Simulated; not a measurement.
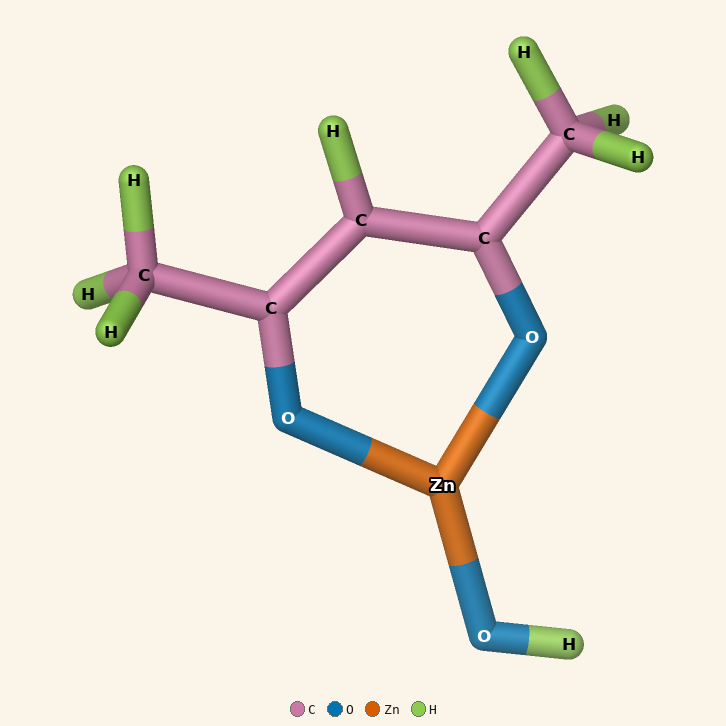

The structure as it stands in the input.

The calculation was set up as follows.

```yaml
crystal:
  periodic: [false, false, false]
  atoms:
    - {symbol: C, position_ang: [-0.498178, 2.635906, -0.606920]}
    - {symbol: C, position_ang: [-0.495577, 1.196010, -0.197149]}
    - {symbol: C, position_ang: [0.680888, 0.450837, -0.324276]}
    - {symbol: C, position_ang: [0.833933, -0.897071, 0.014978]}
    - {symbol: C, position_ang: [2.164696, -1.554455, -0.182846]}
    - {symbol: O, position_ang: [-0.073174, -1.647710, 0.490538]}
    - {symbol: Zn, position_ang: [-1.883565, -1.047995, 0.843021]}
    - {symbol: O, position_ang: [-3.352160, -1.852400, 1.496247]}
    - {symbol: O, position_ang: [-1.603180, 0.761358, 0.246272]}
    - {symbol: H, position_ang: [0.469685, 2.967862, -0.978379]}
    - {symbol: H, position_ang: [-1.256778, 2.784228, -1.379123]}
    - {symbol: H, position_ang: [-0.791364, 3.248360, 0.249050]}
    - {symbol: H, position_ang: [1.547557, 0.961309, -0.719618]}
    - {symbol: H, position_ang: [2.044052, -2.405937, -0.856884]}
    - {symbol: H, position_ang: [2.912518, -0.874261, -0.586697]}
    - {symbol: H, position_ang: [2.511033, -1.951932, 0.774111]}
    - {symbol: H, position_ang: [-3.210376, -2.774099, 1.717665]}
basis:
  gaussian: {orbitals: "6-31G*"}
hamiltonian: {xc: {name: revPBE}}
md: {timestep: 2 fs, n_steps: 30, ensemble: nvt_nose_hoover, temperature: 500, initial_velocities: maxwell_boltzmann, seed: 365}
```

Command:

```sh
dft run in.yaml --threads 4 --pin off --events-out ev --progress --plain --max-ram 66560MiB --backend cpu
```

Result (its end):

```
mean field -59862.02078581 eV, -2199.8886879434 hartree, gradient 2.4e-5 eV, S^2 0.000000; 1 other end points of the search recorded, 0 dependent functions left out
the calculation of the forces begins
reference -59862.02084701 eV, -2199.8886901924 hartree; 46, 46 occupied and 126, 126 virtual orbitals, 1966 factors
md step    30: t =    60.00 fs  T =   235.3 K  F+E_penalty+E_count = -59862.02078581 eV  E_kin = 0.456182 eV  conserved = -59861.63993167 eV  (58 SCF iters)
Total energy: -59862.02084701 eV, -2199.8886901924 hartree
Atom 0 at    -0.494869     2.615172    -0.398660 Å, force    -0.451530     2.173637    -0.817416 eV/Å
Atom 1 at    -0.511717     1.146840    -0.263503 Å, force    -0.155397    -0.073936     0.936743 eV/Å
Atom 2 at     0.732681     0.486317    -0.267658 Å, force    -1.635122    -1.340290     0.305180 eV/Å
Atom 3 at     0.797757    -0.919385     0.015570 Å, force     0.561311     0.221352    -1.282130 eV/Å
Atom 4 at     2.089731    -1.631676    -0.148292 Å, force     3.040824     0.642594     0.982912 eV/Å
Atom 5 at    -0.142039    -1.708473     0.391712 Å, force    -0.470231     0.386354     0.414604 eV/Å
Atom 6 at    -1.861437    -0.953232     0.883121 Å, force    -0.728423    -0.694734    -0.254566 eV/Å
Atom 7 at    -3.224014    -1.984219     1.493654 Å, force     0.410824     0.027869     0.501912 eV/Å
Atom 8 at    -1.718254     0.652531    -0.093640 Å, force     0.771778     0.174481     0.115746 eV/Å
Atom 9 at     0.510464     3.111930    -0.444272 Å, force    -0.411045    -0.587086    -0.378396 eV/Å
Atom 10 at    -1.097292     2.819781    -1.344511 Å, force     0.524863     0.405174     0.861692 eV/Å
Atom 11 at    -0.988215     3.144212     0.466177 Å, force    -0.123986    -0.608608    -0.571729 eV/Å
Atom 12 at     1.572150     1.079911    -0.593137 Å, force     0.609422    -0.119559     0.104386 eV/Å
Atom 13 at     2.078266    -2.554096    -0.766333 Å, force    -0.469837     0.024241     0.566971 eV/Å
Atom 14 at     2.923832    -0.983100    -0.646382 Å, force    -1.170108    -0.725239     0.996105 eV/Å
Atom 15 at     2.392000    -1.843713     0.980991 Å, force    -0.023057    -0.102695    -2.110984 eV/Å
Atom 16 at    -2.854531    -2.585637     2.187154 Å, force    -0.280287     0.196445    -0.371030 eV/Å
Dipole moment:     0.930379     0.407299     0.016079 e Å
```

Self-consistency was reached.

Cost: the run behind this (17 atoms in its input) took 76 s on 4 threads of AMD EPYC 7R13. The host was shared, and the program was a development build.
